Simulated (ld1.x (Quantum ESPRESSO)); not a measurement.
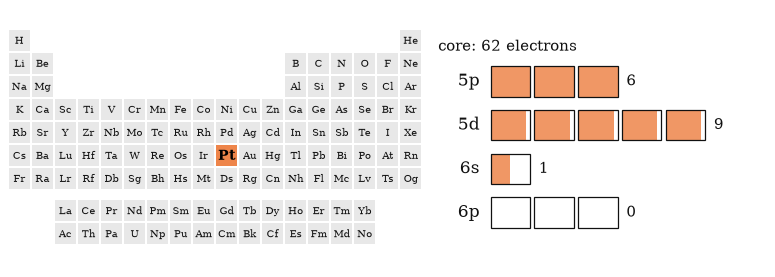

Left, the place of platinum in the periodic table; right, the valence shells of the reference configuration: a box for each of the 2l + 1 orbitals, shaded by the share of the shell that is filled, with the electron count at the right.

**Pt: pseudopotential generation (part 1 of 2)**

System: platinum (Pt, Z = 78), core [Kr] 4d10 4f14 5s2, reference valence 5p6 5d9 6s1 6p0, valence charge 16.
Method: TM potential, LDA (PZ), scalar-relativistic, made with ld1.x (Quantum ESPRESSO) 7.5.

### Input
```
 &input
   title='Pt', zed=78., rel=1, dft='PZ', iswitch=3,
   config='[Xe] 4f14 5d9 6s1 6p0',
   nld=3, rlderiv=2.00, eminld=-6.0, emaxld=5.0, deld=0.02
 /
 &inputp
   pseudotype=2, tm=.true., lloc=1,
   nlcc=.true.,
   file_pseudopw='Pt.UPF', file_wfcaegen='ae.wfc', file_wfcncgen='nc.wfc', file_beta='beta', file_chi='chi'
 /
3
6S  1  0   1.00   0.00  1.75  1.75  0.0
5D  3  2   9.00   0.00  1.45  1.45  0.0
5P  2  1   6.00   0.00  1.85  1.85  0.0
 &test
   configts(1)='5p6 5d9 6s1 6p0'
 /
```

### Input of the test run
```
 &input
   title='Pt', zed=78., rel=1, dft='PZ', iswitch=2,
   config='[Xe] 4f14 5d9 6s1 6p0'
 /
 &test
   file_pseudo='Pt.UPF', nconf=10,
   configts(1)='5p6 5d9 6s1 6p0',
   configts(2)='5p6 5d9 6s0 6p0',
   configts(3)='5p6 5d8 6s0 6p0',
   configts(4)='5p6 5d7 6s0 6p0',
   configts(5)='5p6 5d8 6s1 6p1',
   configts(6)='5p6 5d8 6s1 6p0',
   configts(7)='5p6 5d9 6s0.5 6p0',
   configts(8)='5p6 5d8 6s2 6p0',
   configts(9)='5p6 5d9 6s1 6p0', lsdts(9)=1,
   configts(10)='5p6 5d9 6s0 6p0', lsdts(10)=1
 /
```

Command:
```bash
ld1.x < Pt.in > Pt.out
```

### Output
```
     Program LD1 v.7.5
     --------------------------- All-electron run ----------------------------

     Pt
     scalar relativistic calculation

     atomic number is 78.00
     dft =PZ   lsd =0 sic =0 latt =0  beta=0.20 tr2=1.0E-14
     Exchange-correlation= PZ
                           (   1   1   0   0   0   0   0)
     mesh =1277 r(mesh) =  98.81913 a.u. xmin = -7.00 dx = 0.01250
     1 Ry =  13.60569312 eV, c = 137.03599908

     n l     nl                  e(Ry)          e(Ha)          e(eV)
     1 0     1S 1( 2.00)     -5760.5051     -2880.2525    -78375.6646
     2 0     2S 1( 2.00)     -1012.0616      -506.0308    -13769.7999
     2 1     2P 1( 6.00)      -877.3582      -438.6791    -11937.0658
     3 0     3S 1( 2.00)      -237.7007      -118.8504     -3234.0832
     3 1     3P 1( 6.00)      -198.4834       -99.2417     -2700.5041
     4 0     4S 1( 2.00)       -51.0307       -25.5154      -694.3087
     4 1     4P 1( 6.00)       -38.1667       -19.0834      -519.2850
     3 2     3D 1(10.00)      -155.9073       -77.9536     -2121.2264
     5 0     5S 1( 2.00)        -7.5119        -3.7559      -102.2043
     5 1     5P 1( 6.00)        -4.1370        -2.0685       -56.2869
     4 2     4D 1(10.00)       -22.5487       -11.2743      -306.7904
     4 3     4F 1(14.00)        -5.1827        -2.5913       -70.5139
     5 2     5D 1( 9.00)        -0.4687        -0.2344        -6.3772
     6 0     6S 1( 1.00)        -0.4387        -0.2194        -5.9695
     6 1     6P 1( 0.00)        -0.0707        -0.0353        -0.9616

     final scf error:  4.1E-15 reached in  42 iterations

     Etot =  -36806.486437 Ry,  -18403.243218 Ha, -500777.759396 eV

     Ekin =   41049.553257 Ry,   20524.776628 Ha,  558507.624445 eV
     Encl =  -91491.701235 Ry,  -45745.850617 Ha,-1244808.010304 eV
     Eh   =   14323.522911 Ry,    7161.761455 Ha,  194881.457167 eV
     Exc  =    -687.861369 Ry,    -343.930685 Ha,   -9358.830704 eV

     normalization and overlap integrals

     s(1S/1S) =  1.000000  <r> =   0.0172  <r2> =    0.0004  r(max) =   0.0106
     s(2S/2S) =  1.000000  <r> =   0.0724  <r2> =    0.0062  r(max) =   0.0612
     s(2P/2P) =  1.000000  <r> =   0.0652  <r2> =    0.0052  r(max) =   0.0507
     s(3S/3S) =  1.000000  <r> =   0.1872  <r2> =    0.0401  r(max) =   0.1726
     s(3P/3P) =  1.000000  <r> =   0.1883  <r2> =    0.0411  r(max) =   0.1726
     s(4S/4S) =  1.000000  <r> =   0.4153  <r2> =    0.1947  r(max) =   0.3890
     s(4P/4P) =  1.000000  <r> =   0.4422  <r2> =    0.2223  r(max) =   0.4089
     s(3D/3D) =  1.000000  <r> =   0.1705  <r2> =    0.0340  r(max) =   0.1396
     s(5S/5S) =  1.000000  <r> =   0.9512  <r2> =    1.0161  r(max) =   0.8657
     s(5P/5P) =  1.000000  <r> =   1.1036  <r2> =    1.3802  r(max) =   0.9810
     s(4D/4D) =  1.000000  <r> =   0.4685  <r2> =    0.2538  r(max) =   0.4193
     s(4F/4F) =  1.000000  <r> =   0.5162  <r2> =    0.3247  r(max) =   0.3842
     s(5D/5D) =  1.000000  <r> =   1.7009  <r2> =    3.5241  r(max) =   1.2596
     s(6S/6S) =  1.000000  <r> =   2.9039  <r2> =    9.7028  r(max) =   2.3828
     s(6P/6P) =  1.000000  <r> =   4.7711  <r2> =   27.4188  r(max) =   3.5548

     ------------------------ End of All-electron run ------------------------

     --------------------- Generating NC pseudopotential ---------------------

      Generating local pot.: lloc=1, matching radius rcloc =   1.8500

      Computing core charge for nlcc:

       r > 0.80 : true rho core
       r < 0.80 : rho core = a sin(br)/r    a=  39.50  b=   3.26

      Integrated core pseudo-charge :  13.87

      Wfc   6S  rcut= 1.765  Using Troullier-Martins method

      Wfc   5D  rcut= 1.445  Using Troullier-Martins method

     ------------------- End of pseudopotential generation -------------------

     --------------------------- All-electron run ----------------------------

     Pt
     scalar relativistic calculation

     atomic number is 78.00
     dft =PZ   lsd =0 sic =0 latt =0  beta=0.20 tr2=1.0E-14
     Exchange-correlation= PZ
                           (   1   1   0   0   0   0   0)
     mesh =1277 r(mesh) =  98.81913 a.u. xmin = -7.00 dx = 0.01250
     1 Ry =  13.60569312 eV, c = 137.03599908

     n l     nl                  e(Ry)          e(Ha)          e(eV)
     1 0     1S 1( 2.00)     -5760.5051     -2880.2525    -78375.6646
     2 0     2S 1( 2.00)     -1012.0616      -506.0308    -13769.7999
     2 1     2P 1( 6.00)      -877.3582      -438.6791    -11937.0658
     3 0     3S 1( 2.00)      -237.7007      -118.8504     -3234.0832
     3 1     3P 1( 6.00)      -198.4834       -99.2417     -2700.5041
     4 0     4S 1( 2.00)       -51.0307       -25.5154      -694.3087
     4 1     4P 1( 6.00)       -38.1667       -19.0834      -519.2850
     3 2     3D 1(10.00)      -155.9073       -77.9536     -2121.2264
     5 0     5S 1( 2.00)        -7.5119        -3.7559      -102.2043
     5 1     5P 1( 6.00)        -4.1370        -2.0685       -56.2869
     4 2     4D 1(10.00)       -22.5487       -11.2743      -306.7904
     4 3     4F 1(14.00)        -5.1827        -2.5913       -70.5139
     5 2     5D 1( 9.00)        -0.4687        -0.2344        -6.3772
     6 0     6S 1( 1.00)        -0.4387        -0.2194        -5.9695
     6 1     6P 1( 0.00)        -0.0707        -0.0353        -0.9616

     final scf error:  4.1E-15 reached in  42 iterations

     Etot =  -36806.486437 Ry,  -18403.243218 Ha, -500777.759396 eV

     Ekin =   41049.553257 Ry,   20524.776628 Ha,  558507.624445 eV
     Encl =  -91491.701235 Ry,  -45745.850617 Ha,-1244808.010304 eV
     Eh   =   14323.522911 Ry,    7161.761455 Ha,  194881.457167 eV
     Exc  =    -687.861369 Ry,    -343.930685 Ha,   -9358.830704 eV

     normalization and overlap integrals

     s(1S/1S) =  1.000000  <r> =   0.0172  <r2> =    0.0004  r(max) =   0.0106
     s(2S/2S) =  1.000000  <r> =   0.0724  <r2> =    0.0062  r(max) =   0.0612
     s(2P/2P) =  1.000000  <r> =   0.0652  <r2> =    0.0052  r(max) =   0.0507
     s(3S/3S) =  1.000000  <r> =   0.1872  <r2> =    0.0401  r(max) =   0.1726
     s(3P/3P) =  1.000000  <r> =   0.1883  <r2> =    0.0411  r(max) =   0.1726
     s(4S/4S) =  1.000000  <r> =   0.4153  <r2> =    0.1947  r(max) =   0.3890
     s(4P/4P) =  1.000000  <r> =   0.4422  <r2> =    0.2223  r(max) =   0.4089
     s(3D/3D) =  1.000000  <r> =   0.1705  <r2> =    0.0340  r(max) =   0.1396
     s(5S/5S) =  1.000000  <r> =   0.9512  <r2> =    1.0161  r(max) =   0.8657
     s(5P/5P) =  1.000000  <r> =   1.1036  <r2> =    1.3802  r(max) =   0.9810
     s(4D/4D) =  1.000000  <r> =   0.4685  <r2> =    0.2538  r(max) =   0.4193
     s(4F/4F) =  1.000000  <r> =   0.5162  <r2> =    0.3247  r(max) =   0.3842
     s(5D/5D) =  1.000000  <r> =   1.7009  <r2> =    3.5241  r(max) =   1.2596
     s(6S/6S) =  1.000000  <r> =   2.9039  <r2> =    9.7028  r(max) =   2.3828
     s(6P/6P) =  1.000000  <r> =   4.7711  <r2> =   27.4188  r(max) =   3.5548

     ------------------------ End of All-electron run ------------------------

     Computing logarithmic derivative in   1.98786
     Computing logarithmic derivative in   1.98786
     Computing the partial wave expansion
     R is outside the sphere for l=    0 j= 0.00
       no projector for channel:   1
     R is outside the sphere for l=    2 j= 0.00

     ---------------------- Testing the pseudopotential ----------------------

     Pt
     scalar relativistic calculation

     atomic number is 78.00   valence charge is 16.00
     dft =PZ   lsd =0 sic =0 latt =0  beta=0.20 tr2=1.0E-14
     mesh =1277 r(mesh) =  98.81913 xmin = -7.00 dx = 0.01250

     n l     nl             e AE (Ry)        e PS (Ry)    De AE-PS (Ry)
     2 1     5P   1( 6.00)       -4.13701       -4.13701       -0.00000
     3 2     5D   1( 9.00)       -0.46871       -0.46871       -0.00000
     1 0     6S   1( 1.00)       -0.43875       -0.43874       -0.00000
     3 1     6P   1( 0.00)       -0.07068       -0.08474        0.01407  !

     eps = 6.2E-17  iter = 22

     Etot =  -36806.486437 Ry,  -18403.243218 Ha, -500777.759396 eV
     Etotps =  -212.194872 Ry,    -106.097436 Ha,   -2887.058309 eV

     Ekin =      68.963919 Ry,      34.481960 Ha,     938.301922 eV
     Encl =    -377.699299 Ry,    -188.849650 Ha,   -5138.860758 eV
     Ehrt =     153.365254 Ry,      76.682627 Ha,    2086.640587 eV
     Ecxc =     -58.325365 Ry,     -29.162683 Ha,    -793.557019 eV
     (Ecc =     -33.196384 Ry,     -16.598192 Ha,    -451.659819 eV)
     Epseu=       1.500619 Ry,       0.750309 Ha,      20.416958 eV

     ---------------------- End of pseudopotential test ----------------------
```

### Output of the test run (extracts)
```
     ---------------------- Testing the pseudopotential ----------------------

     Pt
     scalar relativistic calculation

     atomic number is 78.00   valence charge is 16.00
     dft =PZ   lsd =0 sic =0 latt =0  beta=0.20 tr2=1.0E-14
     mesh =1277 r(mesh) =  98.81913 xmin = -7.00 dx = 0.01250

     n l     nl             e AE (Ry)        e PS (Ry)    De AE-PS (Ry)
     2 1     5P   1( 6.00)       -4.13701       -4.13701       -0.00000
     3 2     5D   1( 9.00)       -0.46871       -0.46871       -0.00000
     1 0     6S   1( 1.00)       -0.43875       -0.43874       -0.00000
     3 1     6P   1( 0.00)       -0.07068       -0.08474        0.01407  !

     eps = 1.5E-16  iter = 22

     Etot =  -36806.486437 Ry,  -18403.243218 Ha, -500777.759391 eV
     Etotps =  -212.194872 Ry,    -106.097436 Ha,   -2887.058308 eV

     Ekin =      68.963919 Ry,      34.481960 Ha,     938.301924 eV
     Encl =    -377.699299 Ry,    -188.849650 Ha,   -5138.860758 eV
     Ehrt =     153.365254 Ry,      76.682627 Ha,    2086.640587 eV
     Ecxc =     -58.325365 Ry,     -29.162683 Ha,    -793.557019 eV
     (Ecc =     -33.196384 Ry,     -16.598192 Ha,    -451.659819 eV)
     Epseu=       1.500619 Ry,       0.750309 Ha,      20.416958 eV

     ---------------------- End of pseudopotential test ----------------------

     ---------------------- Testing the pseudopotential ----------------------

     Pt
     scalar relativistic calculation

     atomic number is 78.00   valence charge is 16.00
     dft =PZ   lsd =0 sic =0 latt =0  beta=0.20 tr2=1.0E-14
     mesh =1277 r(mesh) =  98.81913 xmin = -7.00 dx = 0.01250

     n l     nl             e AE (Ry)        e PS (Ry)    De AE-PS (Ry)
     2 1     5P   1( 6.00)       -4.74982       -4.74799       -0.00183
     3 2     5D   1( 9.00)       -1.07265       -1.07239       -0.00026
     1 0     6S   1( 0.00)       -0.97457       -0.97516        0.00058
     3 1     6P   1( 0.00)       -0.50257       -0.53140        0.02883  !

     eps = 9.5E-15  iter = 13

     Etot =  -36805.784909 Ry,  -18402.892454 Ha, -500768.214620 eV
     Etotps =  -211.492823 Ry,    -105.746411 Ha,   -2877.506447 eV
     dEtot_ae =       0.701528 Ry
     dEtot_ps =       0.702049 Ry,   Delta E=      -0.000521 Ry

     Ekin =      69.778301 Ry,      34.889151 Ha,     949.382157 eV
     Encl =    -368.132561 Ry,    -184.066280 Ha,   -5008.698647 eV
     Ehrt =     143.871900 Ry,      71.935950 Ha,    1957.476917 eV
     Ecxc =     -57.914327 Ry,     -28.957163 Ha,    -787.964560 eV
     (Ecc =     -33.196384 Ry,     -16.598192 Ha,    -451.659819 eV)
     Epseu=       0.903863 Ry,       0.451932 Ha,      12.297687 eV

     ---------------------- End of pseudopotential test ----------------------

     ---------------------- Testing the pseudopotential ----------------------

     Pt
     scalar relativistic calculation

     atomic number is 78.00   valence charge is 16.00
     dft =PZ   lsd =0 sic =0 latt =0  beta=0.20 tr2=1.0E-14
     mesh =1277 r(mesh) =  98.81913 xmin = -7.00 dx = 0.01250

     n l     nl             e AE (Ry)        e PS (Ry)    De AE-PS (Ry)
     2 1     5P   1( 6.00)       -5.67088       -5.67018       -0.00070
     3 2     5D   1( 8.00)       -1.92369       -1.92385        0.00016
     1 0     6S   1( 0.00)       -1.65652       -1.65585       -0.00067
     3 1     6P   1( 0.00)       -1.06976       -1.12079        0.05102  !

     eps = 8.5E-15  iter = 15

     Etot =  -36804.295898 Ry,  -18402.147949 Ha, -500747.955591 eV
     Etotps =  -210.003707 Ry,    -105.001854 Ha,   -2857.245997 eV
     dEtot_ae =       2.190539 Ry
     dEtot_ps =       2.191164 Ry,   Delta E=      -0.000626 Ry

     Ekin =      68.242063 Ry,      34.121031 Ha,     928.480563 eV
     Encl =    -352.895989 Ry,    -176.447994 Ha,   -4801.394525 eV
     Ehrt =     130.857402 Ry,      65.428701 Ha,    1780.405648 eV
     Ecxc =     -57.043934 Ry,     -28.521967 Ha,    -776.122254 eV
     (Ecc =     -33.196384 Ry,     -16.598192 Ha,    -451.659819 eV)
     Epseu=       0.836750 Ry,       0.418375 Ha,      11.384570 eV

     ---------------------- End of pseudopotential test ----------------------

     ---------------------- Testing the pseudopotential ----------------------

     Pt
     scalar relativistic calculation

     atomic number is 78.00   valence charge is 16.00
     dft =PZ   lsd =0 sic =0 latt =0  beta=0.20 tr2=1.0E-14
     mesh =1277 r(mesh) =  98.81913 xmin = -7.00 dx = 0.01250

     n l     nl             e AE (Ry)        e PS (Ry)    De AE-PS (Ry)
     2 1     5P   1( 6.00)       -6.69909       -6.70092        0.00183
     3 2     5D   1( 7.00)       -2.87088       -2.87204        0.00117
     1 0     6S   1( 0.00)       -2.40866       -2.40449       -0.00417
     3 1     6P   1( 0.00)       -1.71590       -1.79530        0.07940  !

     eps = 9.0E-15  iter = 20

     Etot =  -36801.906334 Ry,  -18400.953167 Ha, -500715.443922 eV
     Etotps =  -207.613018 Ry,    -103.806509 Ha,   -2824.719011 eV
     dEtot_ae =       4.580102 Ry
     dEtot_ps =       4.581854 Ry,   Delta E=      -0.001751 Ry

     Ekin =      66.054830 Ry,      33.027415 Ha,     898.721743 eV
     Encl =    -335.675015 Ry,    -167.837507 Ha,   -4567.091239 eV
     Ehrt =     117.282546 Ry,      58.641273 Ha,    1595.710323 eV
     Ecxc =     -56.023439 Ry,     -28.011720 Ha,    -762.237725 eV
     (Ecc =     -33.196384 Ry,     -16.598192 Ha,    -451.659819 eV)
     Epseu=       0.748061 Ry,       0.374030 Ha,      10.177887 eV

     ---------------------- End of pseudopotential test ----------------------

     ---------------------- Testing the pseudopotential ----------------------

     Pt
     scalar relativistic calculation

     atomic number is 78.00   valence charge is 16.00
     dft =PZ   lsd =0 sic =0 latt =0  beta=0.20 tr2=1.0E-14
     mesh =1277 r(mesh) =  98.81913 xmin = -7.00 dx = 0.01250

     n l     nl             e AE (Ry)        e PS (Ry)    De AE-PS (Ry)
     2 1     5P   1( 6.00)       -4.47030       -4.44926       -0.02105  !
     3 2     5D   1( 8.00)       -0.74462       -0.72537       -0.01926  !
     1 0     6S   1( 1.00)       -0.60030       -0.58503       -0.01527  !
     3 1     6P   1( 1.00)       -0.16860       -0.17997        0.01137  !

     eps = 5.8E-15  iter = 22

     Etot =  -36806.001663 Ry,  -18403.000832 Ha, -500771.163715 eV
     Etotps =  -211.731813 Ry,    -105.865906 Ha,   -2880.758070 eV
     dEtot_ae =       0.484773 Ry
     dEtot_ps =       0.463059 Ry,   Delta E=       0.021714 Ry

     Ekin =      67.868906 Ry,      33.934453 Ha,     923.403505 eV
     Encl =    -372.226647 Ry,    -186.113324 Ha,   -5064.401536 eV
     Ehrt =     148.987968 Ry,      74.493984 Ha,    2027.084566 eV
     Ecxc =     -57.884831 Ry,     -28.942415 Ha,    -787.563246 eV
     (Ecc =     -33.196384 Ry,     -16.598192 Ha,    -451.659819 eV)
     Epseu=       1.522792 Ry,       0.761396 Ha,      20.718641 eV

     ---------------------- End of pseudopotential test ----------------------

     ---------------------- Testing the pseudopotential ----------------------

     Pt
     scalar relativistic calculation

     atomic number is 78.00   valence charge is 16.00
     dft =PZ   lsd =0 sic =0 latt =0  beta=0.20 tr2=1.0E-14
     mesh =1277 r(mesh) =  98.81913 xmin = -7.00 dx = 0.01250

     n l     nl             e AE (Ry)        e PS (Ry)    De AE-PS (Ry)
     2 1     5P   1( 6.00)       -4.96016       -4.96363        0.00347
     3 2     5D   1( 8.00)       -1.23185       -1.23345        0.00159
     1 0     6S   1( 1.00)       -1.05342       -1.05301       -0.00042
     3 1     6P   1( 0.00)       -0.55295       -0.58755        0.03460  !

     eps = 4.1E-15  iter = 21

     Etot =  -36805.647305 Ry,  -18402.823652 Ha, -500766.342423 eV
     Etotps =  -211.355068 Ry,    -105.677534 Ha,   -2875.632191 eV
     dEtot_ae =       0.839132 Ry
     dEtot_ps =       0.839804 Ry,   Delta E=      -0.000673 Ry

     Ekin =      67.578985 Ry,      33.789493 Ha,     919.458938 eV
     Encl =    -364.071130 Ry,    -182.035565 Ha,   -4953.440066 eV
     Ehrt =     141.077742 Ry,      70.538871 Ha,    1919.460458 eV
     Ecxc =     -57.549594 Ry,     -28.774797 Ha,    -783.002120 eV
     (Ecc =     -33.196384 Ry,     -16.598192 Ha,    -451.659819 eV)
     Epseu=       1.608929 Ry,       0.804465 Ha,      21.890600 eV

     ---------------------- End of pseudopotential test ----------------------

     ---------------------- Testing the pseudopotential ----------------------

     Pt
     scalar relativistic calculation

     atomic number is 78.00   valence charge is 16.00
     dft =PZ   lsd =0 sic =0 latt =0  beta=0.20 tr2=1.0E-14
     mesh =1277 r(mesh) =  98.81913 xmin = -7.00 dx = 0.01250

     n l     nl             e AE (Ry)        e PS (Ry)    De AE-PS (Ry)
     2 1     5P   1( 6.00)       -4.43242       -4.43166       -0.00076
     3 2     5D   1( 9.00)       -0.76077       -0.76068       -0.00009
     1 0     6S   1( 0.50)       -0.69934       -0.69960        0.00026
     3 1     6P   1( 0.00)       -0.27628       -0.29779        0.02151  !

     eps = 6.4E-15  iter = 21

     Etot =  -36806.202707 Ry,  -18403.101354 Ha, -500773.899056 eV
     Etotps =  -211.910983 Ry,    -105.955492 Ha,   -2883.195809 eV
     dEtot_ae =       0.283729 Ry
     dEtot_ps =       0.283888 Ry,   Delta E=      -0.000159 Ry

     Ekin =      69.360125 Ry,      34.680063 Ha,     943.692581 eV
     Encl =    -373.088467 Ry,    -186.544233 Ha,   -5076.127184 eV
     Ehrt =     148.711372 Ry,      74.355686 Ha,    2023.321289 eV
     Ecxc =     -58.126536 Ry,     -29.063268 Ha,    -790.851809 eV
     (Ecc =     -33.196384 Ry,     -16.598192 Ha,    -451.659819 eV)
     Epseu=       1.232522 Ry,       0.616261 Ha,      16.769313 eV

     ---------------------- End of pseudopotential test ----------------------
```

(Continued in part 2.) Outcome of the run: generated, with a ghost state.

The calculation behind this took 2.8 s of wall time on one thread (processor not recorded).
